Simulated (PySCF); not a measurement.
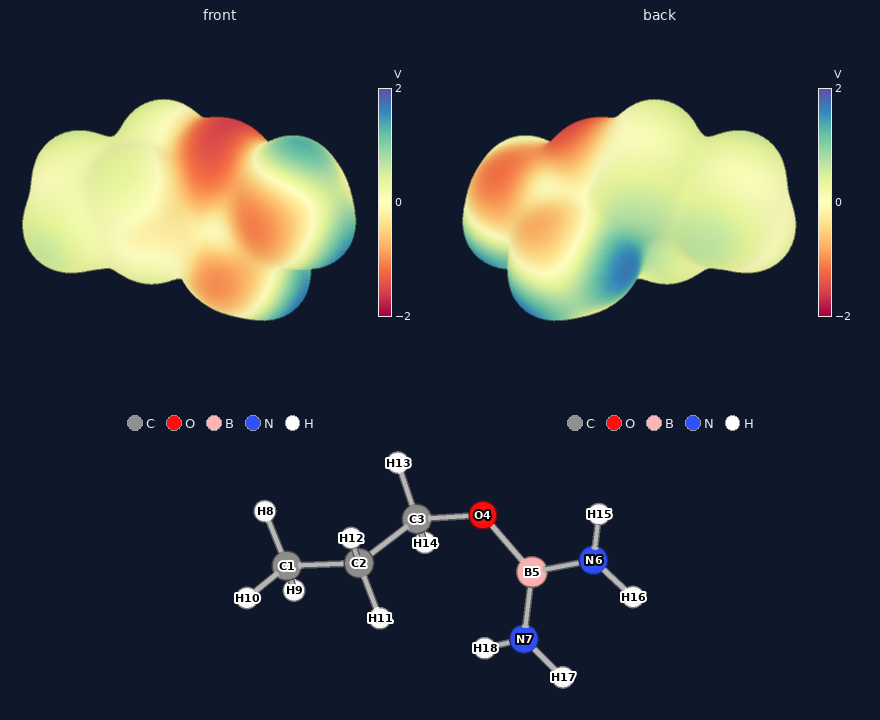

Figure 1: C3H11BN2O (SMILES CCCOB(N)N). The molecular electrostatic potential painted on the density surface at 0.002 e/bohr³, seen from the front and from behind; red is negative and blue positive. The bare structure is drawn below in the same view.

Geometry: GFN2-xTB.

These are results of PySCF, CAM-B3LYP/def2-SVPD, SCF density, gas phase, not measurements.

```xyz
18

C    -2.6693   -0.6552    0.1488
C    -1.3783    0.1390    0.2969
C    -0.5389    0.1099   -0.9843
O     0.6381    0.8612   -0.8619
B     1.7466    0.4217   -0.1740
N     2.8088    1.3461   -0.0753
N     1.8653   -0.8619    0.4156
H    -3.2855   -0.2394   -0.6450
H    -2.4548   -1.6937   -0.0950
H    -3.2391   -0.6307    1.0746
H    -0.7789   -0.2644    1.1155
H    -1.6048    1.1795    0.5357
H    -1.1084    0.5581   -1.8078
H    -0.3155   -0.9328   -1.2555
H     2.7284    2.2721   -0.4488
H     3.6680    1.1702    0.4084
H     2.7180   -1.1792    0.8364
H     1.1917   -1.5939    0.2907
```

Q: Where is the surface potential most negative and most positive?

A: The most negative region (about −1.5 V) lies over O4, the most positive (about +1.7 V) over H17 and H18. O4 is a likely acceptor of a hydrogen bond.

The TDDFT CAM-B3LYP/def2-SVPD run behind this (18 atoms in its input) needed 2.3 min (wall time) on one thread of Intel Xeon at 2.5 GHz, with a peak memory of 1 GiB. The host was shared with other jobs, which can slow a run.
